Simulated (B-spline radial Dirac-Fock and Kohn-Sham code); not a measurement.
The bohrium atom ([Rn] 5f14 6d5 7s2). Method: Dirac–Fock ΔSCF (average of configuration, Fermi nucleus, Breit and QED terms, no correlation) (computed with a B-spline radial code). Open shells are averaged over j.

Before looking at the plot, say what to expect. Its caption: Bars give the relaxation, Breit and QED contributions (eV) to the binding energies of the deepest subshells, counted from the Koopmans value, on an axis that is logarithmic beyond ±1 eV.

For 1s (bound by 168.84 keV) relaxation contributes −126 eV, the Breit interaction −828 eV and QED −445 eV, so Breit is the largest correction there. For 4p3/2 the three are −21.7 eV, −3.6 eV and −0.90 eV. Relaxation is largest in size for 1s.

Here it is:

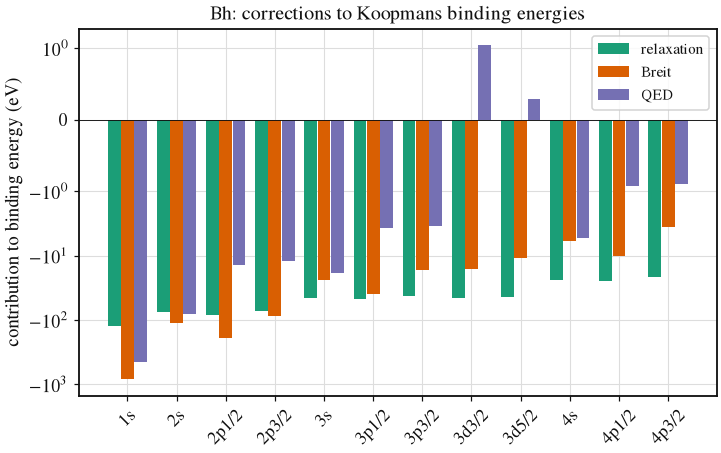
